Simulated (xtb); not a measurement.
**Molecular dynamics, with input and output: BSiH2OF**

- system: BSiH2OF, SMILES FB1O[SiH2]1
- method: GFN0-xTB (xtb 6.7.1 later snapshot)

The dynamics carries a metadynamics bias. The geometry comes from this level: RDKit embedding + UFF.

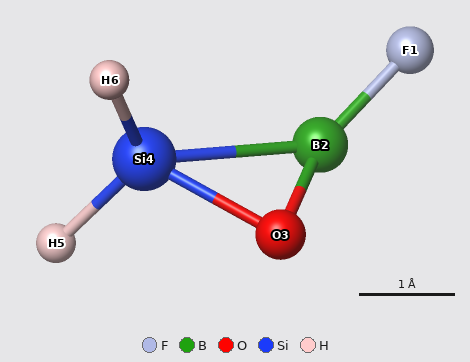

*The structure as given in the input (ball-and-stick view, seen at a tilt; atoms are numbered from 1 in the order of the input).*

Bond lengths as drawn: B–F 1.44 Å, B–O 1.47 Å, B–Si 1.99 Å, H–Si 1.47 Å and O–Si 1.67 Å.

## Input
```python
import subprocess
from rdkit import Chem
from rdkit.Chem import AllChem

mol = Chem.AddHs(Chem.MolFromSmiles("FB1O[SiH2]1"))
AllChem.EmbedMolecule(mol, randomSeed=964)
AllChem.UFFOptimizeMolecule(mol)
Chem.MolToXYZFile(mol, "embedded.xyz")
run = subprocess.run(["xtb", "embedded.xyz", "--input", "xcontrol", "--gfn", "0", "--metadyn", "50", "--parallel", "1"], capture_output=True, text=True)
print(run.stdout)
```

## File xcontrol
```
$md
   temp=700
   time=0.1
   step=1
   dump=5
   hmass=1
   shake=0
   nvt=false
$metadyn
   kpush=0.03
   alp=1.0
$wall
   potential=logfermi
   sphere: 8.9, all
$end
```

## File embedded.xyz
```
6

F      2.401950    0.185038   -0.552410
B      1.157344   -0.247474    0.038854
O      0.214482   -0.164730    1.161563
Si    -0.810254    0.018672   -0.146989
H     -1.634362   -1.185794   -0.327176
H     -1.329160    1.394287   -0.173842
```

Machine: 1 thread of Arm Neoverse V2, 128 GiB of memory available, shared host.

Launch command:
```bash
python job.py
```

## The program's output
```
* xtb version 6.7.1
   ID    Z sym.   atoms
    1    9 F      1
    2    5 B      2
    3    8 O      3
    4   14 Si     4
    5    1 H      5, 6
spherical wallpotential with radius    4.7096776 Å

           -------------------------------------------------
          |                Calculation Setup                |
           -------------------------------------------------

          program call               : xtb embedded.xyz --input xcontrol --gfn 0 --metadyn 50 --parallel 1
          coordinate file            : embedded.xyz
          omp threads                :                     1

           -------------------------------------------------
          |                 G F N 0 - x T B                 |
           -------------------------------------------------

      * Hamiltonian:
        H0-scaling (s, p, d)           2.000000    2.486800    2.270000
        zeta-weighting                 1.000000
      * Dispersion:
        s8                             2.850000
        a1                             0.800000
        a2                             4.600000
        s9                             0.000000
      * Repulsion:
        kExp                           1.500000
        rExp                           1.000000
      * Coulomb:
        alpha                          0.000000
        third order                    atomic
        anisotropic                    false
      * Polar bond correction:
        rad-shift                      0.053700
        strength                      -0.012900
        en-exp                         3.484700
        en-scale                       0.509700

          ...................................................
          :                      SETUP                      :
          :.................................................:
          :  # basis functions                  26          :
          :  # atomic orbitals                  25          :
          :  # shells                           13          :
          :  # electrons                        22          :
          :  electronic temp.          300.0000000     K    :
          :  accuracy                    1.0000000          :
          :  -> integral cutoff          0.2500000E+02      :
          :  -> integral neglect         0.1000000E-07      :
          ...................................................
  Checking positiv definite overlap ...  done.

         #    Occupation            Energy/Eh            Energy/eV
      -------------------------------------------------------------
         1        2.0000           -0.8047282             -21.8978
       ...           ...                  ...                  ...
         5        2.0000           -0.4820479             -13.1172
         6        2.0000           -0.4644793             -12.6391
         7        2.0000           -0.4614237             -12.5560
         8        2.0000           -0.4519962             -12.2994
         9        2.0000           -0.4443113             -12.0903
        10        2.0000           -0.4403030             -11.9813
        11        2.0000           -0.3414242              -9.2906 (HOMO)
        12                         -0.2713253              -7.3831 (LUMO)
        13                         -0.2282552              -6.2111
        14                         -0.2181208              -5.9354
        15                         -0.1720836              -4.6826
        16                         -0.1383791              -3.7655
       ...                                ...                  ...
        25                          0.8471893              23.0532
      -------------------------------------------------------------
                  HL-Gap            0.0700989 Eh            1.9075 eV
             Fermi-level            0.0000000 Eh            0.0000 eV

 EHT (total)                   0 d,  0 h,  0 min,  0.001 sec
 EHT setup                      ...        0 min,  0.000 sec (  5.235%)
 Coordination number            ...        0 min,  0.000 sec (  1.355%)
 EEQ model density              ...        0 min,  0.000 sec (  1.358%)
 D4 Dispersion                  ...        0 min,  0.000 sec (  7.529%)
 Integral evaluation            ...        0 min,  0.000 sec ( 20.520%)
 Cholesky factorization         ...        0 min,  0.000 sec (  3.803%)
 Zeroth order Hamiltonian       ...        0 min,  0.000 sec ( 17.662%)
 Gradient calculation           ...        0 min,  0.000 sec ( 31.771%)

         :::::::::::::::::::::::::::::::::::::::::::::::::::::
         ::                     SUMMARY                     ::
         :::::::::::::::::::::::::::::::::::::::::::::::::::::
         :: total energy             -11.332716026736 Eh    ::
         :: gradient norm              0.115670615046 Eh/a0 ::
         :: HOMO-LUMO gap              1.907488459597 eV    ::
         ::.................................................::
         :: H0 energy                -11.287484859770 Eh    ::
         :: repulsion energy           0.058515057705 Eh    ::
         :: electrostat energy        -0.077325256987 Eh    ::
         :: -> Gsolv                   0.000000000000 Eh    ::
         ::    -> Gsasa                0.000000000000 Eh    ::
         ::    -> Gshift               0.000000000000 Eh    ::
         :: dispersion energy         -0.001043517755 Eh    ::
         :: short-range corr.         -0.025377449929 Eh    ::
         :: add. restraining           0.000000000000 Eh    ::
         :: total charge               0.000000000000 e     ::
         :::::::::::::::::::::::::::::::::::::::::::::::::::::

           -------------------------------------------------
          |                Property Printout                |
           -------------------------------------------------

    * Orbital Energies and Occupations

         #    Occupation            Energy/Eh            Energy/eV
      -------------------------------------------------------------
         1        2.0000           -0.8047282             -21.8978
         2        2.0000           -0.6761268             -18.3983
         3        2.0000           -0.5805592             -15.7978
         4        2.0000           -0.4963427             -13.5062
         5        2.0000           -0.4820479             -13.1172
         6        2.0000           -0.4644793             -12.6391
         7        2.0000           -0.4614237             -12.5560
         8        2.0000           -0.4519962             -12.2994
         9        2.0000           -0.4443113             -12.0903
        10        2.0000           -0.4403030             -11.9813
        11        2.0000           -0.3414242              -9.2906 (HOMO)
        12                         -0.2713253              -7.3831 (LUMO)
        13                         -0.2282552              -6.2111
        14                         -0.2181208              -5.9354
        15                         -0.1720836              -4.6826
        16                         -0.1383791              -3.7655
        17                         -0.1143452              -3.1115
        18                         -0.0851580              -2.3173
        19                         -0.0586901              -1.5970
        20                         -0.0392907              -1.0692
        21                          0.1498526               4.0777
        22                          0.1888242               5.1382
       ...                                ...                  ...
        25                          0.8471893              23.0532
      -------------------------------------------------------------
                  HL-Gap            0.0700989 Eh            1.9075 eV
             Fermi-level            0.0000000 Eh            0.0000 eV

     #   Z          covCN         q      C6AA      α(0)
     1   9          0.717    -0.193    11.216     3.859
     2   5          2.426     0.114    37.349    10.595
     3   8          1.548    -0.372    20.250     6.082
     4  14          3.530     0.550   137.619    21.842
     5   1          0.916    -0.052     4.145     3.184
     6   1          0.916    -0.047     4.033     3.141

 Mol. C6AA /au·bohr⁶  :        861.555683
 Mol. C8AA /au·bohr⁸  :      33831.748293
 Mol. α(0) /au        :         48.703401

Wiberg/Mayer (AO) data.
largest (>0.10) Wiberg bond orders for each atom

 ---------------------------------------------------------------------------
     #   Z sym  total        # sym  WBO       # sym  WBO       # sym  WBO
 ---------------------------------------------------------------------------
     1   9      0.931 --     2      0.869
     2   5      2.828 --     3      1.030     4      0.894     1      0.869
     3   8      2.238 --     4      1.156     2      1.030
     4  14      3.876 --     3      1.156     6      0.896     5      0.895
                             2      0.894
     5   1      0.940 --     4      0.895
     6   1      0.942 --     4      0.896
 ---------------------------------------------------------------------------

Topologies differ in total number of bonds
Writing topology from bond orders to xtbtopo.mol

 dipole moment from electron density (au)
     X       Y       Z
   0.3010  -0.5861  -0.0106  total (Debye):    1.675

           -------------------------------------------------
          | TOTAL ENERGY              -11.332716026736 Eh   |
          | GRADIENT NORM               0.115670615046 Eh/α |
          | HOMO-LUMO GAP               1.907488459597 eV   |
           -------------------------------------------------
           -------------------------------------------------
          |                  Meta Dynamics                  |
           -------------------------------------------------
 trajectories on xtb.trj or xtb.trj.<n>

 MD time /ps        :    0.10
 dt /fs             :    1.00
 SCC accuracy       :    2.00
 temperature /K     :  700.00
 max steps          :   100
 block length (av.) :  5000
 dumpstep(trj) /fs  :    5.00     5
 dumpstep(coords)/fs: 1000.00  1000
 H atoms mass (amu) :     1
 # deg. of freedom  :    18
 SHAKE off
 --- metadynamics parameter ---
 kpush  :    0.030
 alpha  :    1.000
 update :      50
         time (ps)    <Epot>      Ekin   <T>   T     Etot       error
      0    0.00      0.00000   0.0798    0.    0.   -11.25246   -0.0004
 average properties
 Epot               :  -11.240690275143384
 Epot (accurate SCC):  -11.354178824180742
 Ekin               :  0.10000448049879442
 Etot               :  -11.140685794644588
 T                  :   3508.7718972314228
 normal exit of md()

------------------------------------------------------------------------
------------------------------------------------------------------------
 total:
 *  cpu-time:     0 d,  0 h,  0 min,  0.064 sec
 * ratio c/w:     0.999 speedup
 SCF:
 *  cpu-time:     0 d,  0 h,  0 min,  0.001 sec
 * ratio c/w:     0.998 speedup
 MD:
 *  cpu-time:     0 d,  0 h,  0 min,  0.057 sec
 * ratio c/w:     0.999 speedup
```

## Trajectory as extended XYZ (Å, eV, eV/Å), 20 frames, from step=0 to step=19
```
6
Properties=species:S:1:pos:R:3 step=0 time_fs=0.0 energy=-308.36667
F     2.4019    0.1850   -0.5524
B     1.1573   -0.2475    0.0389
O     0.2145   -0.1647    1.1616
Si   -0.8103    0.0187   -0.1470
H    -1.6344   -1.1858   -0.3272
H    -1.3292    1.3943   -0.1738
6
Properties=species:S:1:pos:R:3 step=1 time_fs=5.0 energy=-307.76487
F     2.4087    0.1928   -0.5257
B     1.2039   -0.2858    0.0549
O     0.1963   -0.1423    1.0856
Si   -0.8361    0.0335   -0.1376
H    -1.3370   -1.3953    0.0138
H    -1.1601    1.3145    0.1995
6
Properties=species:S:1:pos:R:3 step=2 time_fs=10.0 energy=-307.58998
F     2.3770    0.1770   -0.4825
B     1.2403   -0.2778    0.0645
O     0.2407   -0.1325    0.9953
Si   -0.8528    0.0243   -0.1443
H    -1.2130   -1.3726    0.3190
H    -1.3171    1.6064    0.5985
6
Properties=species:S:1:pos:R:3 step=3 time_fs=15.0 energy=-308.01445
F     2.3355    0.1518   -0.4318
B     1.2581   -0.2366    0.1014
O     0.3494   -0.1265    0.8979
Si   -0.8807    0.0154   -0.1540
H    -1.3664   -1.2009    0.5100
H    -1.5221    1.6207    0.8800
6
Properties=species:S:1:pos:R:3 step=4 time_fs=20.0 energy=-307.52037
F     2.3203    0.1290   -0.3952
B     1.2998   -0.1937    0.1441
O     0.4508   -0.1192    0.8187
Si   -0.9257    0.0070   -0.1604
H    -1.7062   -0.9262    0.6078
H    -1.7054    1.4327    1.0700
6
Properties=species:S:1:pos:R:3 step=5 time_fs=25.0 energy=-307.92245
F     2.3843    0.1232   -0.4019
B     1.4193   -0.1861    0.1499
O     0.4317   -0.1081    0.8098
Si   -0.9887    0.0028   -0.1572
H    -2.0378   -0.6579    0.6501
H    -1.8057    1.1338    1.1442
6
Properties=species:S:1:pos:R:3 step=6 time_fs=30.0 energy=-308.89158
F     2.5408    0.1395   -0.4603
B     1.4782   -0.2152    0.2224
O     0.3587   -0.1009    0.8081
Si   -1.0722    0.0045   -0.1379
H    -2.2238   -0.6546    0.5205
H    -1.7146    0.9757    1.0853
6
Properties=species:S:1:pos:R:3 step=7 time_fs=35.0 energy=-308.68859
F     2.6940    0.1493   -0.5125
B     1.5324   -0.2252    0.3134
O     0.3019   -0.1041    0.7785
Si   -1.1732    0.0137   -0.1026
H    -2.2727   -0.9609    0.2257
H    -1.4208    0.9925    0.8687
6
Properties=species:S:1:pos:R:3 step=8 time_fs=40.0 energy=-307.90770
F     2.7879    0.1366   -0.5180
B     1.6157   -0.1858    0.3583
O     0.3017   -0.1227    0.7174
Si   -1.2777    0.0197   -0.0678
H    -2.1536   -1.2168   -0.0322
H    -1.2845    1.1948    0.7471
6
Properties=species:S:1:pos:R:3 step=9 time_fs=45.0 energy=-308.30538
F     2.8168    0.1036   -0.4700
B     1.6999   -0.1053    0.3388
O     0.3739   -0.1530    0.6291
Si   -1.3747    0.0231   -0.0404
H    -1.9058   -1.2510   -0.0925
H    -1.4213    1.3757    0.7505
6
Properties=species:S:1:pos:R:3 step=10 time_fs=50.0 energy=-309.40328
F     2.8045    0.0600   -0.3856
B     1.7409   -0.0106    0.2765
O     0.5159   -0.1830    0.5217
Si   -1.4596    0.0436   -0.0187
H    -1.7263   -1.3493    0.0917
H    -1.6978    1.1828    0.7466
6
Properties=species:S:1:pos:R:3 step=11 time_fs=55.0 energy=-309.54705
F     2.8123    0.0170   -0.3051
B     1.7049    0.0772    0.2238
O     0.6983   -0.2102    0.4145
Si   -1.5462    0.0651   -0.0135
H    -1.6021   -1.3940    0.4676
H    -2.0670    0.9247    0.9794
6
Properties=species:S:1:pos:R:3 step=12 time_fs=60.0 energy=-309.88561
F     2.8833   -0.0230   -0.2470
B     1.7811    0.2126    0.1609
O     0.7636   -0.2759    0.3468
Si   -1.6519    0.0780   -0.0153
H    -1.4896   -1.1396    0.8380
H    -2.4299    0.6559    1.3176
6
Properties=species:S:1:pos:R:3 step=13 time_fs=65.0 energy=-309.39866
F     3.0291   -0.0631   -0.2122
B     1.8501    0.3642    0.1100
O     0.7707   -0.3542    0.3014
Si   -1.7779    0.0899   -0.0021
H    -1.3314   -0.8219    1.0389
H    -2.6806    0.3789    1.3616
6
Properties=species:S:1:pos:R:3 step=14 time_fs=70.0 energy=-309.41620
F     3.1846   -0.0891   -0.1797
B     1.8288    0.4050    0.0740
O     0.8406   -0.3740    0.2478
Si   -1.9155    0.1005    0.0293
H    -1.0418   -0.6256    1.0530
H    -2.9477    0.2554    1.0936
6
Properties=species:S:1:pos:R:3 step=15 time_fs=75.0 energy=-309.41863
F     3.2860   -0.0817   -0.1369
B     1.8477    0.3064    0.0303
O     0.9560   -0.3377    0.1842
Si   -2.0512    0.1068    0.0719
H    -0.9077   -0.3792    0.9155
H    -3.2469    0.1770    0.7129
6
Properties=species:S:1:pos:R:3 step=16 time_fs=80.0 energy=-310.24336
F     3.3321   -0.0453   -0.0884
B     2.0580    0.1791   -0.0367
O     1.0128   -0.3153    0.1269
Si   -2.1763    0.1117    0.1077
H    -1.0602   -0.0866    0.8086
H    -3.6416    0.0709    0.5324
6
Properties=species:S:1:pos:R:3 step=17 time_fs=85.0 energy=-309.61221
F     3.4008    0.0012   -0.0407
B     2.2682    0.0337   -0.1038
O     1.0437   -0.2921    0.0699
Si   -2.3148    0.1202    0.1273
H    -1.1439    0.1347    1.0454
H    -3.7367   -0.0683    0.4781
6
Properties=species:S:1:pos:R:3 step=18 time_fs=90.0 energy=-310.66413
F     3.5764    0.0488    0.0083
B     2.2238   -0.1425   -0.1572
O     1.1184   -0.2492    0.0018
Si   -2.4504    0.1304    0.1389
H    -1.4666    0.3132    1.3418
H    -3.6580   -0.2195    0.5934
6
Properties=species:S:1:pos:R:3 step=19 time_fs=95.0 energy=-310.02299
F     3.7310    0.0902    0.0498
B     2.2867   -0.3053   -0.1983
O     1.1442   -0.2078   -0.0657
Si   -2.5685    0.1447    0.1496
H    -2.0444    0.4396    1.4731
H    -3.7914   -0.4369    0.8969
```

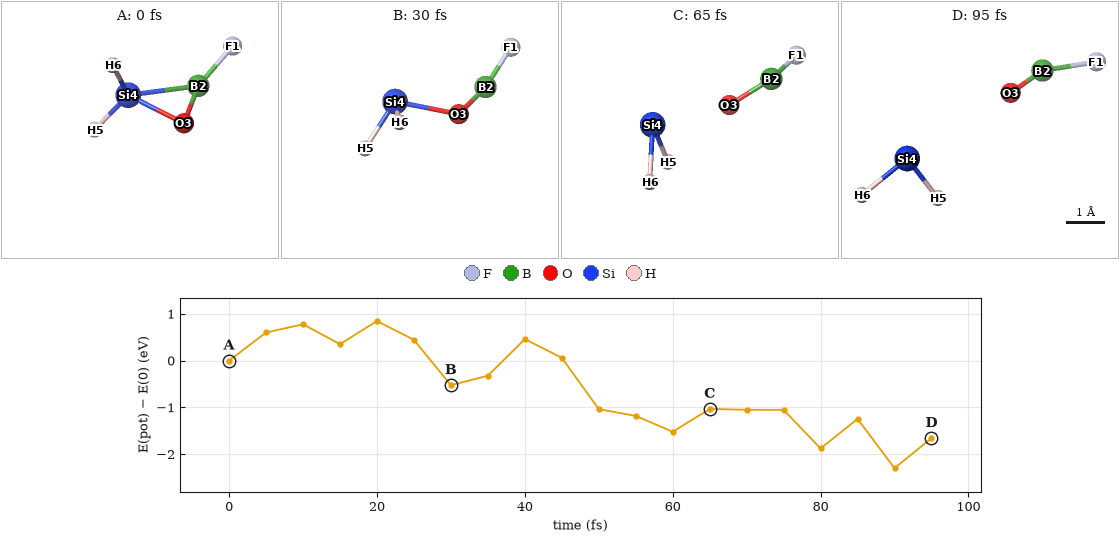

*Frames of the molecular dynamics (ball-and-stick, seen at a tilt) above the curves, on which the letters mark them.*

The trajectory kept here has 20 frames over 95 fs. The potential energy ends 1.656 eV below its first value. After an unweighted best fit of the last frame on the first, the root-mean-square displacement is 1.65 Å.

## Key numbers

- outcome: finished
- trajectory: 20 frames kept, 95 fs
- electrons treated: 22
- potential energy (a single point apart from the frames shown): −11.332716 hartree
- dispersion energy (a single point apart from the frames shown): −0.001044 hartree
- basis functions (a single point apart from the frames shown): 26
- peak memory: 0.08 GiB

So short a trajectory is not equilibrated.
